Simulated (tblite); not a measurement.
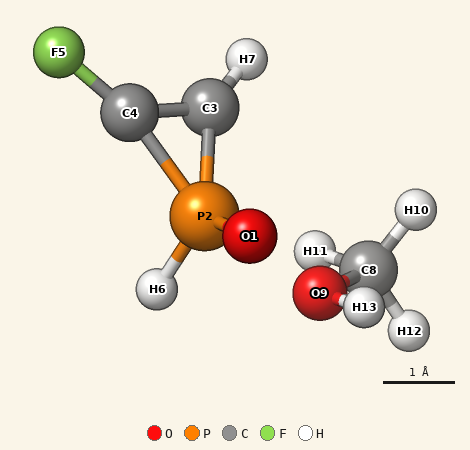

*The structure as given in the input (ball-and-stick view, seen at a tilt; atoms are numbered from 1 in the order of the input).*

Run report: C3H6FO2P, molecular dynamics (part 1 of 2)

System: C3H6FO2P.
Method: GFN2-xTB Langevin dynamics, gas phase (tblite 0.8.0).

Input file:
```
{"job": {"kind": "md", "xc": "GFN2-xTB", "basis": "xTB", "temperature": 100.0, "steps": 3000}, "charge": 0, "multiplicity": 1, "parts": [{"atoms": "0-6", "charge": 0, "multiplicity": 1}, {"atoms": "7-12", "charge": 0, "multiplicity": 1}]}
O      1.520650    -0.476675     1.464633
P      0.832357     0.350116     0.475512
C     -0.889484     0.875675     0.506424
C     -0.725766    -0.195903    -0.288043
F     -1.580907    -0.954916    -0.967374
H      1.590237     0.850570    -0.557894
H     -1.674386     1.502419     0.881999
C      1.151137     3.425814     1.646007
O      1.735465     2.165631     1.383049
H      0.439413     3.375833     2.473139
H      0.624127     3.724576     0.741181
H      1.925481     4.162721     1.873025
H      2.180071     1.821427     2.168683
```

The first line tells a small driver script what to run in tblite; the rest is the geometry in Å.

Machine: 1 CPU thread, shared host.

Run as:
```bash
OMP_NUM_THREADS=1 python <driver script> task.json out
```

Output:
```
t/fs     T/K      E/eV
    0.0    86.0   -674.61575
   75.0    61.0   -674.53249
  150.0    66.9   -674.51801
  225.0    90.6   -674.48413
  300.0   102.3   -674.47733
  375.0   124.0   -674.52085
  450.0    78.1   -674.53972
  525.0    75.7   -674.51514
  600.0    86.0   -674.46064
  675.0    99.9   -674.49571
  750.0    79.3   -674.50378
  825.0   109.4   -674.46580
  900.0   112.0   -674.51974
  975.0   130.0   -674.50892
 1050.0    87.4   -674.48545
 1125.0    91.2   -674.47499
 1200.0    74.7   -674.48665
 1275.0   118.1   -674.54531
 1350.0    85.5   -674.53206
 1425.0    85.5   -674.56558
 1500.0    77.4   -674.52741
```

Trajectory as extended XYZ (Å, eV, eV/Å), 21 frames, from step=0 to step=3000:
```
13
Properties=species:S:1:pos:R:3:forces:R:3 step=0 time_fs=0.0 energy=-674.61575 temperature=86.0
O     0.9723   -2.0634    0.5569    0.0050   0.0080   0.0010
P     0.2840   -1.2366   -0.4322   -0.0010  -0.0090   0.0010
C    -1.4378   -0.7110   -0.4013    0.0010  -0.0070  -0.0050
C    -1.2741   -1.7826   -1.1958   -0.0010  -0.0040   0.0000
F    -2.1292   -2.5416   -1.8751   -0.0050   0.0040  -0.0050
H     1.0419   -0.7361   -1.4656   -0.0040   0.0020   0.0040
H    -2.2227   -0.0843   -0.0257    0.0000   0.0000   0.0030
C     0.6028    1.8391    0.7383   -0.0110   0.0010  -0.0040
O     1.1871    0.5789    0.4753    0.0060   0.0020   0.0050
H    -0.1089    1.7891    1.5654    0.0010   0.0040   0.0020
H     0.0758    2.1379   -0.1665    0.0120  -0.0020   0.0060
H     1.3771    2.5760    0.9653   -0.0010   0.0030  -0.0030
H     1.6317    0.2347    1.2610   -0.0010  -0.0020  -0.0040
13
Properties=species:S:1:pos:R:3:forces:R:3 step=150 time_fs=75.0 energy=-674.53249 temperature=61.0
O     0.8120   -2.0527    0.5855    0.3270   0.2430  -0.2810
P     0.2246   -1.2354   -0.4825   -0.0160  -0.4420   0.4980
C    -1.4833   -0.7397   -0.4670   -1.0070   0.5620   0.1290
C    -1.3207   -1.8267   -1.2377    0.3470   0.0680  -0.0030
F    -2.1255   -2.6667   -1.8701   -0.1800   0.0270  -0.0640
H     1.0204   -0.7343   -1.4842    0.0300  -0.0710  -0.0160
H    -2.2852   -0.1136   -0.0646    0.4490  -0.3690  -0.2730
C     0.5980    1.8321    0.9568    0.4950  -0.1680  -0.2500
O     1.1058    0.6147    0.3920   -0.2240   0.4250  -0.0480
H     0.2523    1.6478    1.9771   -0.0080   0.2120  -0.1140
H    -0.2184    2.1921    0.3257    0.0480  -0.2930   0.1150
H     1.3912    2.6011    0.9240   -0.2240  -0.2790   0.2150
H     1.7791    0.2215    0.9613   -0.0390   0.0860   0.0920
13
Properties=species:S:1:pos:R:3:forces:R:3 step=300 time_fs=150.0 energy=-674.51801 temperature=66.9
O     0.9116   -1.9188    0.5909   -0.4800   0.2950  -0.9200
P     0.1695   -1.2208   -0.4834    0.4630  -0.2890   1.0740
C    -1.5860   -0.8188   -0.4180   -0.5270   0.7040  -0.0530
C    -1.3549   -1.8581   -1.2211   -0.1250  -0.8840  -0.3680
F    -2.1346   -2.6870   -1.9334    0.1960   0.3150   0.2820
H     0.8669   -0.7426   -1.5629    0.1600   0.1160   0.0310
H    -2.4349   -0.2054   -0.1313    0.3940  -0.2080   0.0550
C     0.3718    1.7028    1.0512    0.7660   0.7160   0.8890
O     1.0487    0.7390    0.3000   -0.6570   0.0200  -1.0970
H    -0.1806    1.2755    1.8834   -0.1200  -0.2090   0.1580
H    -0.3188    2.2296    0.4163   -0.1520   0.1560  -0.3490
H     1.1205    2.4218    1.4747   -0.5830  -0.3080  -0.3100
H     1.7321    0.3376    0.8142    0.6670  -0.4240   0.6080
13
Properties=species:S:1:pos:R:3:forces:R:3 step=450 time_fs=225.0 energy=-674.48413 temperature=90.6
O     1.0710   -1.8849    0.3362   -0.5770   0.3120  -0.6840
P     0.1532   -1.2026   -0.5979    0.4740   0.2860   0.2060
C    -1.6282   -0.8888   -0.3813    0.0390  -0.5590  -0.5460
C    -1.3742   -1.9482   -1.2000   -0.6880   0.5880   0.2930
F    -2.1635   -2.7509   -1.9265    0.2220   0.1590   0.3560
H     0.6618   -0.5974   -1.7699    0.0330  -0.2370   0.6880
H    -2.4831   -0.3162   -0.0081    0.5990  -0.4210  -0.1870
C     0.1312    1.7078    0.9465    0.3090  -1.0540   0.8590
O     0.9469    0.7937    0.2159   -0.7640   0.4210  -0.3770
H    -0.3887    1.1843    1.7892    0.5100   0.4310  -0.4100
H    -0.6185    2.0521    0.2851   -0.7010   0.3840  -0.7750
H     0.7179    2.5549    1.3000    0.0620  -0.0810   0.1350
H     1.6173    0.4275    0.7817    0.4800  -0.2270   0.4410
13
Properties=species:S:1:pos:R:3:forces:R:3 step=600 time_fs=300.0 energy=-674.47733 temperature=102.3
O     1.1274   -1.8115    0.2089   -0.2960   0.3250  -0.2000
P     0.1873   -1.1047   -0.6709   -0.0110  -0.1950  -0.4180
C    -1.5823   -0.8952   -0.5043   -0.8260   0.7790   1.4010
C    -1.3393   -1.9204   -1.3192    0.6260  -0.0860  -0.0140
F    -2.1272   -2.8206   -1.8759   -0.2300  -0.2760  -0.2290
H     0.6955   -0.4905   -1.8021    0.0750  -0.0650   0.1920
H    -2.3911   -0.4422    0.0983    0.5870  -0.3350  -0.7210
C     0.2053    1.7834    1.0218    0.2980   0.0220   1.1780
O     0.8028    0.9386    0.0709    0.0290  -0.2290  -0.1070
H    -0.2497    1.2508    1.8952    0.4070   0.1080  -0.6570
H    -0.5584    2.3610    0.5500   -0.5870   0.2400  -0.4670
H     0.9608    2.4841    1.4030   -0.1610  -0.0810   0.0560
H     1.6880    0.7197    0.3803    0.0910  -0.2070  -0.0130
13
Properties=species:S:1:pos:R:3:forces:R:3 step=750 time_fs=375.0 energy=-674.52085 temperature=124.0
O     1.1115   -1.5202    0.2120    0.1390  -0.4870   0.3600
P     0.1612   -0.9565   -0.7367    0.4460   0.4020  -0.6020
C    -1.6133   -0.7870   -0.5933   -0.4840   0.7120   0.5130
C    -1.3002   -1.8762   -1.3027   -0.4720  -0.6110  -0.3310
F    -2.0827   -2.8325   -1.8336    0.3590   0.2860   0.1440
H     0.7060   -0.4160   -1.8987   -0.1260  -0.1290   0.2140
H    -2.4601   -0.2346   -0.1971    0.2880  -0.3170  -0.1820
C     0.2080    1.6776    1.0139    0.5330   0.1430   0.6660
O     0.8919    1.0651   -0.0645    0.8970   0.1510   0.4490
H    -0.1558    0.9222    1.7137   -0.3610  -0.1480  -0.1390
H    -0.5991    2.2691    0.5926   -0.0690  -0.0530   0.0720
H     0.8677    2.3224    1.6419   -0.2320  -0.1640  -0.7310
H     1.7754    0.7614    0.2715   -0.9190   0.2150  -0.4320
13
Properties=species:S:1:pos:R:3:forces:R:3 step=900 time_fs=450.0 energy=-674.53972 temperature=78.1
O     1.1929   -1.4676    0.1107    0.8180  -0.2980   0.6680
P     0.2388   -0.8952   -0.8133   -1.0540   0.4160  -0.1420
C    -1.5222   -0.6456   -0.5042   -0.2100  -0.9230  -0.5780
C    -1.2875   -1.7697   -1.2380    0.0260   0.6750   0.5950
F    -2.0261   -2.7845   -1.6690   -0.1310   0.1080  -0.0030
H     0.6960   -0.4256   -1.9985    0.2640   0.3140  -0.3600
H    -2.3792   -0.1661   -0.0540    0.3200   0.0010  -0.0790
C     0.2438    1.4966    1.0920   -0.5950  -0.5960  -0.8480
O     0.8485    1.2827   -0.1918    0.3460  -0.0680   0.4410
H     0.0986    0.5071    1.5582    0.1890   0.3510   0.2110
H    -0.7609    1.9013    0.8828    0.4560   0.0390   0.1510
H     0.8267    2.1791    1.6990    0.0120  -0.0290   0.0750
H     1.8032    1.1417   -0.0427   -0.4410   0.0090  -0.1320
13
Properties=species:S:1:pos:R:3:forces:R:3 step=1050 time_fs=525.0 energy=-674.51514 temperature=75.7
O     1.2862   -1.3338    0.0637    0.4810  -0.3550   0.3860
P     0.2704   -0.8275   -0.8420   -0.4410   0.6220  -0.9090
C    -1.5091   -0.6809   -0.5003   -0.2290   0.0920  -0.2070
C    -1.2163   -1.7644   -1.2368    0.3150  -0.0540   0.0530
F    -1.9491   -2.7457   -1.7223   -0.3080  -0.4050  -0.2290
H     0.7358   -0.3030   -2.0907   -0.3070  -0.2550   0.7550
H    -2.4388   -0.2455   -0.1585    0.4040   0.0870   0.1370
C     0.3038    1.4290    1.0693   -0.5400   0.7250  -0.9350
O     0.7559    1.2425   -0.2604    0.7640  -0.2010  -0.0830
H     0.3494    0.5419    1.6583    0.1510  -0.7880   0.3640
H    -0.7400    1.7350    0.9575    0.0770   0.0260   0.2180
H     0.8799    2.2235    1.5054    0.1770   0.3880   0.4540
H     1.7278    1.1035   -0.2420   -0.5450   0.1180  -0.0030
13
Properties=species:S:1:pos:R:3:forces:R:3 step=1200 time_fs=600.0 energy=-674.46064 temperature=86.0
O     1.2547   -1.3895    0.0340    0.7290  -0.0940   0.1190
P     0.2858   -0.8198   -0.8904    0.3840   0.2560  -0.4750
C    -1.4399   -0.8656   -0.5374   -0.4210   0.7780   0.0700
C    -1.1356   -1.8363   -1.4141   -0.6300  -0.5100  -0.1060
F    -1.9003   -2.8222   -1.9231    0.3990   0.3930   0.1340
H     0.7595   -0.1900   -2.0601   -0.2320  -0.2810   0.4550
H    -2.1816   -0.3293    0.0211   -0.3050  -0.3880  -0.1300
C     0.4564    1.5424    1.1976   -0.1340   0.2660  -0.4510
O     0.7244    1.3216   -0.1832    0.5510  -0.1810   0.0420
H     0.6993    0.6747    1.7830   -0.0560  -0.6080   0.2370
H    -0.6096    1.7611    1.2418    0.0550  -0.0200   0.1800
H     1.0252    2.3760    1.6123    0.0110   0.1760  -0.2740
H     1.6781    1.1460   -0.3068   -0.3500   0.2140   0.1970
13
Properties=species:S:1:pos:R:3:forces:R:3 step=1350 time_fs=675.0 energy=-674.49571 temperature=99.9
O     1.3845   -1.4914    0.0258   -0.6350   0.3740  -0.2110
P     0.3262   -0.8971   -0.8152    0.4120  -0.6610   1.2860
C    -1.4650   -0.8760   -0.6053   -0.0980   0.0410   0.1670
C    -1.0607   -1.8993   -1.3835   -0.6560   0.0480  -0.1410
F    -1.7628   -2.8546   -1.9984    0.2080   0.0320   0.0400
H     0.7609   -0.2107   -1.8692    0.3210   0.5350  -0.9840
H    -2.3758   -0.4404   -0.2057    0.4200  -0.2350  -0.1030
C     0.4013    1.4239    1.3796    0.7570  -0.2850  -0.0570
O     0.7591    1.1819    0.0071   -0.1820  -0.1620   0.5710
H     0.7349    0.5763    2.0086    0.0670   0.3840  -0.1970
H    -0.6770    1.4584    1.4942   -0.0200   0.3190  -0.3280
H     0.9039    2.3660    1.6832   -0.4990  -0.4890   0.0680
H     1.7151    1.0232    0.0121   -0.0960   0.0990  -0.1110
13
Properties=species:S:1:pos:R:3:forces:R:3 step=1500 time_fs=750.0 energy=-674.50378 temperature=79.3
O     1.4924   -1.5972    0.1353   -0.5250   0.3470   0.0780
P     0.4877   -0.9420   -0.7173    1.0630  -0.0850  -0.6530
C    -1.2872   -0.8279   -0.6027   -0.5400  -0.3050   0.3490
C    -0.9331   -1.8844   -1.3586    0.5260   0.6680   0.0420
F    -1.6521   -2.7761   -1.9948   -0.3390  -0.6060  -0.3540
H     1.0688   -0.2624   -1.8132   -0.4160  -0.2840   0.3750
H    -2.2130   -0.4607   -0.2045    0.0810   0.2470   0.0700
C     0.2637    1.2162    1.3886   -1.0870   0.9980  -0.7230
O     0.8774    1.0783    0.1300    0.4750  -0.2890  -0.1800
H     0.4192    0.3613    1.9973    0.1870  -0.7340   0.6690
H    -0.8221    1.3307    1.1918    0.5080  -0.1060   0.1410
H     0.6081    2.1402    1.8473    0.1270  -0.0020   0.2900
H     1.8167    0.8888    0.2873   -0.0580   0.1520  -0.1060
```

Cost: the tblite run behind this (13 atoms in its input) took 18 s (wall time) on one thread of Arm Neoverse V1, with a peak memory of 0.25 GiB. The machine was shared with other jobs.
